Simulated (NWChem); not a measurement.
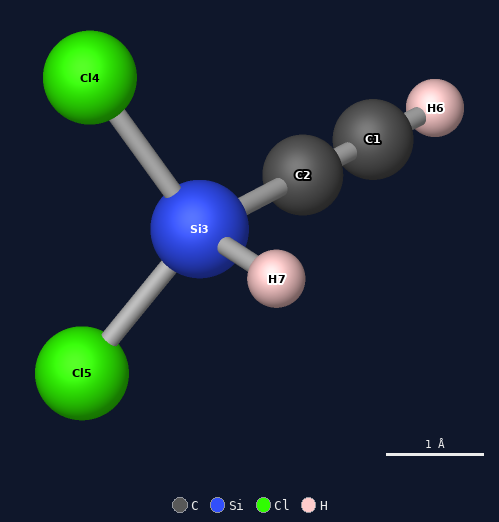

The input geometry (ball-and-stick view, seen at a tilt; atoms are numbered from 1 in the order of the input).

## Run report: C₂H₂Cl₂Si (charge +1), geometry relaxation (part 1 of 2)

The run: geometry relaxation of C₂H₂Cl₂Si, charge +1, multiplicity 2. Method and program: HF/3-21G, UHF (NWChem 7.3.0).

The run did not end well. The geometry comes from this level: PBE0-D4/def2-TZVP.

**The input**
```
START c2h2cl2si
TITLE "C2H2Cl2Si"
memory total 2200 mb
charge 1

GEOMETRY units angstrom noautosym
   C      0.222100    -0.669300     1.881600
   C      0.127700    -0.285200     0.743200
   Si     0.012700     0.282700    -0.968900
   Cl    -1.510600    -0.698400    -1.899200
   Cl    -0.353700     2.286200    -0.986900
   H      0.302500    -1.008200     2.889500
   H      1.260700     0.024000    -1.705100
END

BASIS "ao basis" spherical bse
   * library 3-21G
END

SCF
   doublet
   uhf
   thresh 1e-07
   maxiter 80
   print low
END

DRIVER
   maxiter 60
END

FREQ
   temp 2 298.15 500
END

TASK scf optimize
TASK scf frequencies
```

Command:
```bash
nwchem c2h2cl2si.nw > c2h2cl2si.out
```

**The program's output**
```
Northwest Computational Chemistry Package (NWChem) 7.3.0
             --------------------------------------------------------

           Job information
           ---------------

    nwchem branch   = 7.3.0
    use scalapack   = T
    input           = c2h2cl2si.nw
    prefix          = c2h2cl2si.
    data base       = ./c2h2cl2si.db
    status          = startup
    nproc           =        1

           Memory information
           ------------------

    heap     =     72089594 doubles =      550.0 Mbytes
    stack    =     72089599 doubles =      550.0 Mbytes
    global   =    144179200 doubles =     1100.0 Mbytes (distinct from heap & stack)
    total    =    288358393 doubles =     2200.0 Mbytes
    verify   = yes
    hardfail = no

           Directory information
           ---------------------

  0 permanent = .
  0 scratch   = .

                                NWChem Input Module
                                -------------------

                                     C2H2Cl2Si
                                     ---------

 Scaling coordinates for geometry "geometry" by  1.889725989
 (inverse scale =  0.529177249)

          ------
          auto-z
          ------
  Looking for out-of-plane bends
  no constraints, skipping    0.0000000000000000
  no constraints, skipping    0.0000000000000000

                             Geometry "geometry" -> ""
                             -------------------------

 Output coordinates in angstroms (scale by  1.889725989 to convert to a.u.)

  No.       Tag          Charge          X              Y              Z
 ---- ---------------- ---------- -------------- -------------- --------------
    1 C                    6.0000     0.67134677    -1.06025484     2.61861774
    2 C                    6.0000     0.57694677    -0.67615484     1.48021774
    3 Si                  14.0000     0.46194677    -0.10825484    -0.23188226
    4 Cl                  17.0000    -1.06135323    -1.08935484    -1.16218226
    5 Cl                  17.0000     0.09554677     1.89524516    -0.24988226
    6 H                    1.0000     0.75174677    -1.39915484     3.62651774
    7 H                    1.0000     1.70994677    -0.36695484    -0.96808226

      Atomic Mass
      -----------

      C                 12.000000
      Si                27.976930
      Cl                34.968850
      H                  1.007825

 Effective nuclear repulsion energy (a.u.)     308.2632238955

            Nuclear Dipole moment (a.u.)
            ----------------------------
        X                 Y               Z
 ---------------- ---------------- ----------------
     0.0000000000     0.0000000000     0.0000000000

                                Z-matrix (autoz)
                                --------

 Units are Angstrom for bonds and degrees for angles

      Type          Name      I     J     K     L     M      Value
      ----------- --------  ----- ----- ----- ----- ----- ----------
    1 Stretch                  1     2                       1.20516
    2 Stretch                  1     6                       1.06639
    3 Stretch                  2     3                       1.80749
    4 Stretch                  3     4                       2.03678
    5 Stretch                  3     5                       2.03681
    6 Stretch                  3     7                       1.47188
    7 Bend                     1     3     4               109.38696
    8 Bend                     1     3     5               109.37253
    9 Bend                     1     3     7               111.02603
   10 Bend                     2     3     4               109.20119
   11 Bend                     2     3     5               109.20026
   12 Bend                     2     3     7               111.38365
   13 Bend                     4     3     5               109.58715
   14 Bend                     4     3     7               108.72463
   15 Bend                     5     3     7               108.72313
   16 Bend                     6     3     4               109.43561
   17 Bend                     6     3     5               109.41726
   18 Bend                     6     3     7               110.93257
   19 Torsion                  1     2     4     3        -178.74164
   20 Torsion                  1     2     5     3         178.71048
   21 Torsion                  3     4     1     6        -179.33491
   22 Torsion                  3     5     1     6         179.31653
   23 Torsion                  3     7     1     6        -179.97653
   24 Torsion                  1     2     7     3        -179.96244

            XYZ format geometry
            -------------------
     7
 geometry
 C                     0.67134677    -1.06025484     2.61861774
 C                     0.57694677    -0.67615484     1.48021774
 Si                    0.46194677    -0.10825484    -0.23188226
 Cl                   -1.06135323    -1.08935484    -1.16218226
 Cl                    0.09554677     1.89524516    -0.24988226
 H                     0.75174677    -1.39915484     3.62651774
 H                     1.70994677    -0.36695484    -0.96808226

 ==============================================================================
                                internuclear distances
 ------------------------------------------------------------------------------
       center one      |      center two      | atomic units |  angstroms
 ------------------------------------------------------------------------------
    2 C                |   1 C                |     2.27741  |     1.20516
    3 Si               |   2 C                |     3.41566  |     1.80749
    4 Cl               |   3 Si               |     3.84895  |     2.03678
    5 Cl               |   3 Si               |     3.84901  |     2.03681
    6 H                |   1 C                |     2.01518  |     1.06639
    7 H                |   3 Si               |     2.78144  |     1.47188
 ------------------------------------------------------------------------------
                         number of included internuclear distances:          6
 ==============================================================================

 ==============================================================================
                                 internuclear angles
 ------------------------------------------------------------------------------
        center 1       |       center 2       |       center 3       |  degrees
 ------------------------------------------------------------------------------
    2 C                |   1 C                |   6 H                |   179.82
    1 C                |   2 C                |   3 Si               |   179.11
    2 C                |   3 Si               |   4 Cl               |   109.20
    2 C                |   3 Si               |   5 Cl               |   109.20
    2 C                |   3 Si               |   7 H                |   111.38
    4 Cl               |   3 Si               |   5 Cl               |   109.59
    4 Cl               |   3 Si               |   7 H                |   108.72
    5 Cl               |   3 Si               |   7 H                |   108.72
 ------------------------------------------------------------------------------
                            number of included internuclear angles:          8
 ==============================================================================

 Summary of "ao basis" -> "" (spherical)
 ------------------------------------------------------------------------------
       Tag                 Description            Shells   Functions and Types
 ---------------- ------------------------------  ------  ---------------------
 *                           3-21G                    on all atoms

                           NWChem Geometry Optimization
                           ----------------------------

                                     C2H2Cl2Si

  no constraints, skipping    0.0000000000000000
 maximum gradient threshold         (gmax) =   0.000450
 rms gradient threshold             (grms) =   0.000300
 maximum cartesian step threshold   (xmax) =   0.001800
 rms cartesian step threshold       (xrms) =   0.001200
 fixed trust radius                (trust) =   0.300000
 maximum step size to saddle      (sadstp) =   0.100000
 energy precision                  (eprec) =   1.0D-07
 maximum number of steps          (nptopt) =   60
 initial hessian option           (inhess) =    0
 line search option               (linopt) =    1
 hessian update option            (modupd) =    1
 saddle point option              (modsad) =    0
 initial eigen-mode to follow     (moddir) =    0
 initial variable to follow       (vardir) =    0
 follow first negative mode     (firstneg) =    T
 apply conjugacy                    (opcg) =    F
 source of zmatrix                         =   autoz

          -------------------
          Energy Minimization
          -------------------

 Names of Z-matrix variables
    1              2              3              4              5
    6              7              8              9             10
   11             12             13             14             15
   16             17             18             19             20
   21             22             23             24

 Variables with the same non-blank name are constrained to be equal

 Using diagonal initial Hessian
 Scaling for Hessian diagonals: bonds = 1.00  angles = 0.25  torsions = 0.10

          --------
          Step   0
          --------

                         Geometry "geometry" -> "geometry"
                         ---------------------------------

 Output coordinates in angstroms (scale by  1.889725989 to convert to a.u.)

  No.       Tag          Charge          X              Y              Z
 ---- ---------------- ---------- -------------- -------------- --------------
    1 C                    6.0000     0.67134677    -1.06025484     2.61861774
    2 C                    6.0000     0.57694677    -0.67615484     1.48021774
    3 Si                  14.0000     0.46194677    -0.10825484    -0.23188226
    4 Cl                  17.0000    -1.06135323    -1.08935484    -1.16218226
    5 Cl                  17.0000     0.09554677     1.89524516    -0.24988226
    6 H                    1.0000     0.75174677    -1.39915484     3.62651774
    7 H                    1.0000     1.70994677    -0.36695484    -0.96808226

      Atomic Mass
      -----------

      C                 12.000000
      Si                27.976930
      Cl                34.968850
      H                  1.007825

 Effective nuclear repulsion energy (a.u.)     308.2632238955

            Nuclear Dipole moment (a.u.)
            ----------------------------
        X                 Y               Z
 ---------------- ---------------- ----------------
     0.0000000000     0.0000000000     0.0000000000

                      Basis "ao basis" -> "ao basis" (spherical)
                      -----
  [basis functions not shown]

 Summary of "ao basis" -> "ao basis" (spherical)
 ------------------------------------------------------------------------------
       Tag                 Description            Shells   Functions and Types
 ---------------- ------------------------------  ------  ---------------------
 C                           3-21G                   5        9   3s2p
 Si                          3-21G                   7       13   4s3p
 Cl                          3-21G                   7       13   4s3p
 H                           3-21G                   2        2   2s

                                 NWChem SCF Module
                                 -----------------

                                     C2H2Cl2Si

  ao basis        = "ao basis"
  functions       =    61
  atoms           =     7
  alpha electrons =    31
  beta  electrons =    30
  charge          =   1.00
  wavefunction    = UHF
  input vectors   = atomic
  output vectors  = ./c2h2cl2si.movecs
  use symmetry    = F
  symmetry adapt  = F

 Forming initial guess at       0.1s

 Starting SCF solution at       0.2s

  ga_iter_lsolve: convergence stagnant ... aborting solve
  ga_iter_lsolve: convergence stagnant ... aborting solve

       Final UHF  results
       ------------------

         Total SCF energy =  -1278.101572628158
      One electron energy =  -2367.241199885255
      Two electron energy =    780.876403361557
 Nuclear repulsion energy =    308.263223895540

                       Sz =      0.5000
                 Sz(Sz+1) =      0.7500
                      S^2 =      0.7533

        Time for solution =     29.4s
```

Run time: the NWChem run behind this (7 atoms in its input) lasted 2 min of wall time on one thread of Intel Xeon Platinum 8259CL (Skylake/Cascade Lake). The host was shared with other jobs.
